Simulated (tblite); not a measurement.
## Run report: Si$_{3}$AsH$_{9}$, molecular dynamics (part 1 of 3)

The run: molecular dynamics of Si$_{3}$AsH$_{9}$ (trisilylarsane), SMILES [SiH3][As]([SiH3])[SiH3]. Method and program: GFN2-xTB Langevin dynamics, gas phase (tblite 0.8.0).

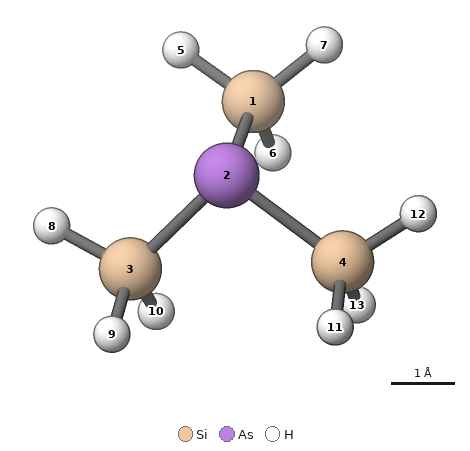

*The starting structure (ball-and-stick view, seen at a tilt; atoms are numbered from 1 in the order of the input).*

Input:
```
{"job": {"kind": "md", "xc": "GFN2-xTB", "basis": "xTB", "temperature": 300, "steps": 2000, "every": 50}, "charge": 0, "multiplicity": 1}
Si    -0.754868     1.787803    -0.487671
As     0.245697    -0.215699    -1.087234
Si     1.980268    -0.185510     0.451467
Si    -1.177679    -1.645656     0.056854
H      0.089480     2.917884    -0.899626
H     -1.014415     1.951257     0.951724
H     -2.047234     1.932284    -1.171674
H      2.963343     0.843992     0.086828
H      2.678831    -1.478326     0.452796
H      1.579818     0.082535     1.842002
H     -0.642999    -3.014837     0.037901
H     -2.493464    -1.678206    -0.597792
H     -1.411167    -1.297035     1.468105
```

The first line tells a small driver script what to run in tblite; the rest is the geometry in Å.

Hardware: 1 CPU thread, shared host.

Launch command:
```bash
OMP_NUM_THREADS=1 python <driver script> task.json out
```

Output:
```
t/fs     T/K      E/eV
    0.0   250.0   -330.90069
   25.0   228.2   -330.67160
   50.0   181.7   -330.39683
   75.0   318.9   -330.24351
  100.0   309.7   -330.43175
  125.0   394.8   -330.39359
  150.0   558.4   -330.34981
  175.0   459.3   -330.18283
  200.0   566.7   -330.27738
  225.0   754.1   -330.19778
  250.0   462.0   -329.75505
  275.0   439.9   -329.80214
  300.0   701.6   -330.02015
  325.0   698.5   -330.41389
  350.0   530.6   -330.03144
  375.0   681.7   -329.95233
  400.0   485.1   -329.67743
  425.0   624.4   -329.75714
  450.0   604.0   -329.72879
  475.0   497.9   -329.83011
  500.0   645.5   -330.37473
  525.0   472.7   -330.17981
  550.0   391.3   -330.03646
  575.0   324.9   -329.75174
  600.0   415.1   -329.93866
  625.0   308.7   -330.05191
  650.0   439.0   -330.33168
  675.0   424.3   -330.38417
  700.0   487.8   -330.00337
  725.0   501.4   -329.88124
  750.0   466.2   -329.72473
  775.0   470.2   -330.16314
  800.0   424.7   -329.99075
  825.0   513.5   -330.07484
  850.0   400.8   -330.10249
  875.0   397.6   -330.01585
  900.0   553.1   -330.23390
  925.0   605.1   -330.37972
  950.0   394.5   -330.43293
  975.0   353.8   -330.23170
 1000.0   363.5   -330.21943
```

Trajectory as extended XYZ (Å, eV, eV/Å), 41 frames, from step=0 to step=40:
```
13
Properties=species:S:1:pos:R:3:forces:R:3 step=0 time_fs=0.0 energy=-330.90069 temperature=250.0
Si   -0.7549    1.7878   -0.4877    0.0016   0.0011   0.0011
As    0.2457   -0.2157   -1.0872    0.0024  -0.0093  -0.0002
Si    1.9803   -0.1855    0.4515    0.0001  -0.0006  -0.0010
Si   -1.1777   -1.6457    0.0569   -0.0006   0.0024  -0.0017
H     0.0895    2.9179   -0.8996    0.0012   0.0021   0.0001
H    -1.0144    1.9513    0.9517    0.0001   0.0014   0.0047
H    -2.0472    1.9323   -1.1717   -0.0062   0.0009  -0.0036
H     2.9633    0.8440    0.0868    0.0025   0.0044  -0.0029
H     2.6788   -1.4783    0.4528    0.0011  -0.0052  -0.0015
H     1.5798    0.0825    1.8420   -0.0039   0.0015   0.0051
H    -0.6430   -3.0148    0.0379   -0.0017   0.0054   0.0015
H    -2.4935   -1.6782   -0.5978    0.0033  -0.0007   0.0037
H    -1.4112   -1.2970    1.4681    0.0002  -0.0036  -0.0054
13
Properties=species:S:1:pos:R:3:forces:R:3 step=1 time_fs=25.0 energy=-330.67160 temperature=228.2
Si   -0.7559    1.7386   -0.5179   -0.3256   0.7230   1.2492
As    0.2690   -0.2237   -1.0793    0.2383  -0.1012  -0.1362
Si    1.9739   -0.1470    0.4716    0.6457  -0.2891  -0.0837
Si   -1.2175   -1.6134    0.0375    0.0562   0.6999   0.2931
H    -0.0937    3.0403   -0.8052    0.0619  -0.4085  -0.0023
H    -1.0372    1.7689    1.0027    0.2158   0.0327  -0.8198
H    -2.0851    1.8907   -1.0903   -0.2302  -0.0789  -0.2237
H     2.9762    0.9311    0.2475   -0.3093  -0.1948  -0.0486
H     2.6425   -1.4439    0.2300    0.1576   0.0440  -0.0777
H     1.8210   -0.2295    1.9234   -0.3173   0.2087   0.1600
H    -1.0292   -3.0207   -0.1668    0.1401  -0.6004  -0.2059
H    -2.5093   -1.1950   -0.4746   -0.4203  -0.0730  -0.1561
H    -1.3130   -1.4330    1.4932    0.0871   0.0374   0.0516
13
Properties=species:S:1:pos:R:3:forces:R:3 step=2 time_fs=50.0 energy=-330.39683 temperature=181.7
Si   -0.7938    1.7372   -0.4980   -0.1133  -0.4173  -1.9738
As    0.2889   -0.2118   -1.0723   -0.7719  -0.6784   0.1627
Si    2.0093   -0.2229    0.4610    0.1170  -0.8718  -0.6275
Si   -1.2636   -1.5683    0.0527   -0.0215  -1.0790  -0.5061
H     0.1692    2.6781   -1.0058    0.3203   0.7720  -0.0606
H    -1.0803    2.0216    0.8446   -0.4284   0.2942   1.3592
H    -1.9882    1.9037   -1.4195    0.4203  -0.1069   0.6142
H     2.6487    0.9981    0.1347    0.8064   1.0500  -0.2109
H     3.0484   -1.2948    0.1318   -0.7195   0.4829   0.5047
H     1.5268    0.0408    1.8019    0.0553  -0.3619   0.5387
H    -1.0577   -2.9396   -0.5918   -0.0122   0.5138   0.4891
H    -2.7095   -1.3790   -0.2502    0.3385   0.2617   0.1318
H    -1.1515   -1.7479    1.5360    0.0090   0.1408  -0.4215
13
Properties=species:S:1:pos:R:3:forces:R:3 step=3 time_fs=75.0 energy=-330.24351 temperature=318.9
Si   -0.7985    1.7693   -0.4767    0.0673   0.4607   1.1888
As    0.2865   -0.2084   -1.0638   -0.0941  -0.0737  -0.1302
Si    2.0737   -0.2717    0.4068   -0.3227   1.3814   1.0878
Si   -1.3107   -1.5750    0.0267    0.8437   0.9098   0.6607
H    -0.1053    3.0373   -0.8742   -0.0818  -0.4546   0.2305
H    -1.4273    1.9947    0.9690    0.7202  -0.2090  -1.1085
H    -1.9803    1.7289   -1.2961   -0.5920   0.0173  -0.4357
H     3.0256    0.9770    0.1473   -0.8910  -0.9778   0.3596
H     2.9621   -1.3813    0.4760    0.5865  -0.7950  -0.3539
H     1.4822   -0.4277    1.8684    0.4622   0.4884  -0.9480
H    -1.3337   -2.9688   -0.4133   -0.0796  -0.0312   0.0439
H    -2.5725   -0.8465   -0.2074   -0.0266  -0.3703   0.1393
H    -0.8481   -1.4368    1.4887   -0.5921  -0.3459  -0.7342
13
Properties=species:S:1:pos:R:3:forces:R:3 step=4 time_fs=100.0 energy=-330.43175 temperature=309.7
Si   -0.8094    1.7880   -0.4399   -0.5287  -0.7082  -0.0935
As    0.3019   -0.2270   -1.0690   -0.5870   0.4775   0.2437
Si    2.0797   -0.3168    0.4058   -0.7000  -1.9619  -1.1921
Si   -1.3358   -1.4844    0.0133   -0.3432  -0.2417  -0.9490
H     0.0428    2.9446   -0.4289    0.4115   0.5119  -0.2470
H    -1.2986    1.7714    0.9559   -0.0563  -0.1109  -0.0833
H    -2.0181    2.0049   -1.3159    0.5562  -0.0507   0.3203
H     2.9733    0.7335    0.2606    1.3476   1.5405  -0.6223
H     2.7235   -1.6011   -0.1354   -0.1487   0.6464   0.5870
H     1.9739   -0.2753    1.8178   -0.4007  -0.3758   1.1953
H    -1.5864   -2.8797   -0.4281    0.2400   0.2133  -0.1896
H    -2.6123   -0.7949   -0.2127   -0.0982   0.0379  -0.1619
H    -1.3528   -1.6565    1.4211    0.3076   0.0216   1.1924
13
Properties=species:S:1:pos:R:3:forces:R:3 step=5 time_fs=125.0 energy=-330.39359 temperature=394.8
Si   -0.6783    1.7545   -0.3800    0.1855   0.3703   0.0955
As    0.2775   -0.2255   -1.0604   -0.4370  -0.0675  -0.0644
Si    2.0508   -0.3402    0.3787    0.9121   1.0179   0.5014
Si   -1.4148   -1.4353   -0.0183    1.0766  -1.5000  -0.4924
H     0.3137    2.8192   -0.5989   -0.0075   0.0673   0.2506
H    -1.2418    1.8234    1.0158    0.1886   0.0467  -0.5487
H    -1.7017    2.0927   -1.3799   -0.2346  -0.0567   0.1531
H     2.9374    0.8957   -0.0902   -0.7016  -0.8983   0.6011
H     2.9599   -1.4641    0.1578   -0.0522  -0.1926  -0.0697
H     1.8297   -0.3446    1.9002    0.0710   0.1518  -0.8723
H    -1.3228   -2.7973   -0.8218   -0.1393   0.8123   0.9209
H    -2.7177   -0.9631   -0.4320   -0.3705   0.2188   0.2591
H    -1.0940   -1.6203    1.4587   -0.4912   0.0300  -0.7344
13
Properties=species:S:1:pos:R:3:forces:R:3 step=6 time_fs=150.0 energy=-330.34981 temperature=558.4
Si   -0.5168    1.8022   -0.3347   -0.3134   0.3721   1.0734
As    0.2378   -0.2170   -1.0876    0.2533  -0.4415  -0.7756
Si    2.0616   -0.3757    0.3716   -1.2512   1.0508   0.2318
Si   -1.4628   -1.4724   -0.0635   -0.1709   1.7450   1.3709
H     0.4324    2.9629   -0.2203   -0.3765  -0.4654  -0.2728
H    -0.9399    1.5193    1.0819    0.1269   0.3082  -0.2970
H    -1.8054    2.1503   -0.9782    0.3084   0.1092  -0.0941
H     2.9374    0.7854    0.3083    0.1610   0.2166  -0.2364
H     2.8854   -1.5106    0.4272    0.7569  -1.2348  -0.2274
H     1.4680   -0.2799    1.6976   -0.0636  -0.0207   0.4283
H    -1.4988   -2.8387   -0.4310   -0.2048  -0.9390  -0.4772
H    -2.7846   -0.7594    0.1702    0.4058  -0.4184  -0.8210
H    -1.1955   -1.4558    1.3896    0.3680  -0.2821   0.0970
13
Properties=species:S:1:pos:R:3:forces:R:3 step=7 time_fs=175.0 energy=-330.18283 temperature=459.3
Si   -0.4899    1.8320   -0.2297   -0.4479  -1.1358  -0.3807
As    0.2139   -0.2107   -1.1568   -0.3398   0.2539   1.1232
Si    2.0259   -0.3759    0.4338   -0.8989  -1.2809  -0.3275
Si   -1.4170   -1.4858   -0.0049    0.0614  -1.2757  -0.7796
H     0.7394    2.5045   -0.3664    1.0579   1.0909   0.0227
H    -0.8726    1.7439    1.1585   -0.0388  -0.0373   0.6055
H    -1.5646    2.6023   -0.8064   -0.3183   0.1948  -0.3959
H     3.0818    0.5897    0.2495    0.2829   0.3298  -0.0327
H     2.4469   -1.6728   -0.2634    0.2844   0.4175   0.8418
H     1.7846   -0.5077    1.9637    0.1269   0.0230  -1.1262
H    -1.6737   -2.8911   -0.6917    0.4059   1.0041   0.5577
H    -2.7265   -0.8800   -0.3426    0.1392   0.0860   0.4367
H    -1.0944   -1.8404    1.4253   -0.3147   0.3297  -0.5451
13
Properties=species:S:1:pos:R:3:forces:R:3 step=8 time_fs=200.0 energy=-330.27738 temperature=566.7
Si   -0.4453    1.8665   -0.1681    0.6823   1.0932   0.0841
As    0.1853   -0.1777   -1.1555    0.3709   0.1519   0.7235
Si    1.9425   -0.5149    0.3572    0.6191   1.9161   0.0784
Si   -1.3316   -1.5192   -0.0152   -0.4290   0.9636   0.4500
H     0.5886    3.0452   -0.2252   -0.5796  -1.0001  -0.1136
H    -0.7710    1.9557    1.3126   -0.1208  -0.2606  -0.7610
H    -1.4897    2.3643   -1.1143    0.0016  -0.0965   0.4586
H     2.8524    0.7260    0.1042   -0.5221  -0.7516  -0.0035
H     2.9300   -1.5474    0.4816    0.2259  -0.8086  -0.3723
H     1.6924   -0.2849    1.7932   -0.4097  -0.0656   0.0041
H    -1.1698   -2.7991   -0.6954   -0.3037  -0.3063   0.1487
H    -2.6767   -0.7930   -0.1985    0.6435  -0.7421   0.1210
H    -1.0968   -1.6162    1.4902   -0.1784  -0.0934  -0.8182
13
Properties=species:S:1:pos:R:3:forces:R:3 step=9 time_fs=225.0 energy=-330.19778 temperature=754.1
Si   -0.4030    1.8853   -0.2353   -1.6672  -0.0100  -1.4272
As    0.1477   -0.1157   -1.0982    0.2922  -1.0495  -0.7963
Si    1.9629   -0.5738    0.2904   -1.5691  -1.9834   0.1795
Si   -1.2562   -1.5547    0.0045   -1.3662  -1.3654  -0.5853
H     0.6632    2.7859   -0.4225    0.8889   0.9192   0.0303
H    -0.9198    1.7246    1.0580   -0.3253   0.1275   1.6009
H    -1.6307    2.3949   -0.9979    0.7103  -0.1422   0.3134
H     2.9818    0.1533   -0.3204    1.5382   0.9380  -0.3176
H     2.3300   -2.1094    0.1908   -0.2725   1.3399   0.2753
H     1.4429   -0.1643    1.6171    0.6016  -0.1529   0.0531
H    -1.1344   -3.0462   -0.3689    0.2317   0.8937  -0.0260
H    -2.7680   -1.4281   -0.2522    0.8937   0.2557   0.1507
H    -1.1003   -1.6853    1.4367    0.0437   0.2293   0.5492
13
Properties=species:S:1:pos:R:3:forces:R:3 step=10 time_fs=250.0 energy=-329.75505 temperature=462.0
Si   -0.4342    1.9546   -0.2230    2.5172   0.3192   1.3485
As    0.1342   -0.0884   -1.0769   -0.2362  -0.2427   0.1882
Si    1.9193   -0.6384    0.2188    2.5860  -0.2591   0.2619
Si   -1.2432   -1.6481    0.0210   -0.4106   2.3102   0.4911
H     0.9311    2.6493   -0.6650   -0.9483  -0.2841   0.5202
H    -0.5839    2.2769    1.2927    0.0047  -0.3513  -1.0705
H    -1.3463    2.6933   -0.9722   -1.3750   0.7480  -0.7870
H     3.3712   -0.4243   -0.3577   -1.1517   0.2689   0.0457
H     2.0184   -2.0943    0.1344   -0.3029  -0.4289  -0.0172
H     2.3873   -0.4725    1.6415   -0.7360   0.2818  -0.3084
H    -0.6128   -2.8513   -0.3233    0.3026  -1.4570  -0.1107
H    -2.4666   -1.3598   -0.8266    0.1039  -0.4866   0.7977
H    -1.2190   -1.3616    1.5870   -0.3538  -0.4185  -1.3594
13
Properties=species:S:1:pos:R:3:forces:R:3 step=11 time_fs=275.0 energy=-329.80214 temperature=439.9
Si   -0.3212    2.0379   -0.1961   -1.6332  -0.2248  -1.0637
As    0.1059   -0.1092   -1.0607   -0.1474  -0.2375  -0.8721
Si    1.9995   -0.7135    0.1528   -1.0907  -0.0079  -0.2200
Si   -1.2682   -1.6235   -0.0142   -0.7547  -1.3264  -1.7987
H     0.7334    3.0039   -0.2035    0.6706   0.3835  -0.3213
H    -0.7199    2.0451    1.1674   -0.3263  -0.1487   1.1177
H    -1.5979    2.6786   -0.9020    1.1751  -0.5832   0.4106
H     2.8943    0.0724   -0.6325    1.2056   0.0733  -0.3521
H     2.2134   -2.1328    0.4754    0.1417   0.3082  -0.1153
H     1.7490    0.1366    1.2825    0.3010   0.0805   1.0573
H    -0.9815   -3.0750    0.1988    0.4650   0.4325  -0.2243
H    -2.7072   -1.8092   -0.3880    0.3026   0.1725  -0.7259
H    -1.6478   -1.1821    1.2146   -0.3093   1.0780   3.1077
13
Properties=species:S:1:pos:R:3:forces:R:3 step=12 time_fs=300.0 energy=-330.02015 temperature=701.6
Si   -0.2419    2.0323   -0.1058   -0.4319  -1.3901   0.3584
As    0.0821   -0.1312   -1.1143    0.6932   0.5898   0.7933
Si    2.0338   -0.6552    0.1778    0.4722  -1.2479   0.1980
Si   -1.3848   -1.5650    0.0035    0.0855  -0.2014   0.7018
H     0.9846    2.8156   -0.2271   -0.0329   0.1627   0.0673
H    -0.6641    1.8566    1.3857    0.2645   0.3646  -1.1123
H    -1.3150    2.5033   -0.9994   -0.0031   0.3934   0.3359
H     3.4476   -0.6987   -0.4692   -1.0214   0.4763   0.3361
H     1.9406   -2.1545    0.4459   -0.0833   0.5760  -0.1513
H     2.1618   -0.1727    1.6099   -0.0274   0.1218  -0.7532
H    -0.4647   -2.7314    0.2092   -0.5017   0.1633   0.0697
H    -2.3908   -2.0481   -1.0492    0.3018   0.3815   0.8559
H    -1.8920   -1.1588    1.5312    0.2844  -0.3900  -1.6996
```

Timing: the tblite run behind this (13 atoms in its input) needed 50 s (wall time) on one thread (processor not recorded).
